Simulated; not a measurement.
```xyz
11

B     0.0922   -1.5814    0.4671
C     0.7119    1.6034   -0.8890
O    -0.9930   -1.6379   -0.2916
C    -1.1719   -1.0779    1.1048
H     0.7328    1.5782    0.2010
Cl    1.7549   -1.9874    0.3446
H     1.6571    1.2238   -1.2760
H     0.5684    2.6310   -1.2219
H    -0.1052    0.9843   -1.2593
H    -1.4455   -0.0271    1.0960
H    -1.8017   -1.7090    1.7245
```

The product side of a reaction path; geometry: PBE0-D4/def2-TZVP.

Level of theory: RKS PBE0-D4/def2-TZVPP.

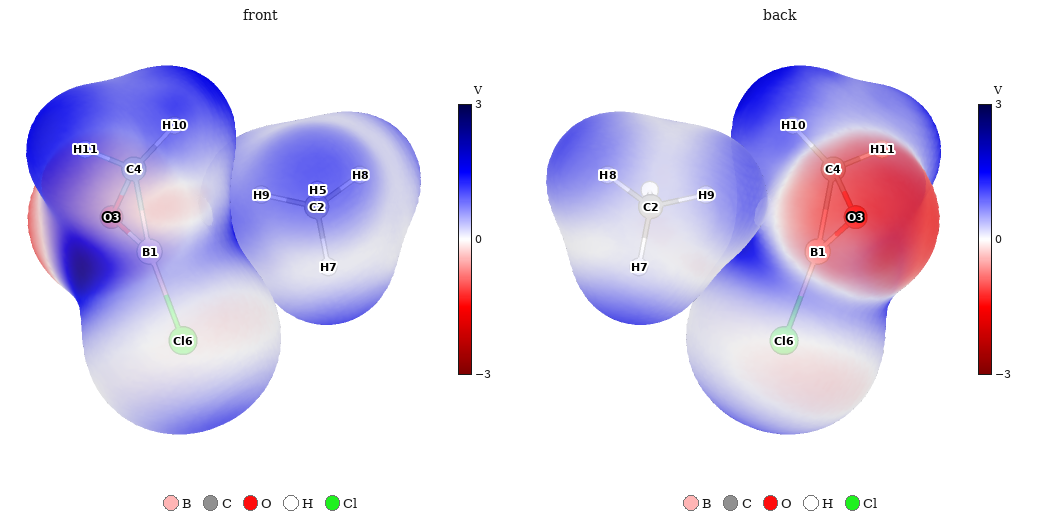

CH$_{2}$BClO···CH$_{4}$. The electrostatic potential painted on the density surface at 0.004 e/bohr³, seen from the front and from behind; the colour scale runs from red (negative) to blue (positive).

Which sites attract a positive test charge, and which a negative one?

Answer. A positive charge is drawn to the negative regions and a negative charge to the positive ones. The most negative region (about −1.3 V) lies over O3, the most positive (about +2.0 V) over B1. Cl6 shows a σ-hole: about +0.9 V at the tip opposite its bond, against about 0.0 V on its flanks. O3 is a likely acceptor of a hydrogen bond.

A run of the PBE0-D4/def2-TZVPP calculation behind this (11 atoms in its input) took 2.8 s of wall time on 4 threads of Arm Neoverse V1. Launch command: `dft run in.yaml --threads 4 --pin off --events-out ev --progress --plain --max-ram 9574MiB`. The host was shared, so the time is rough. The program was a development build.
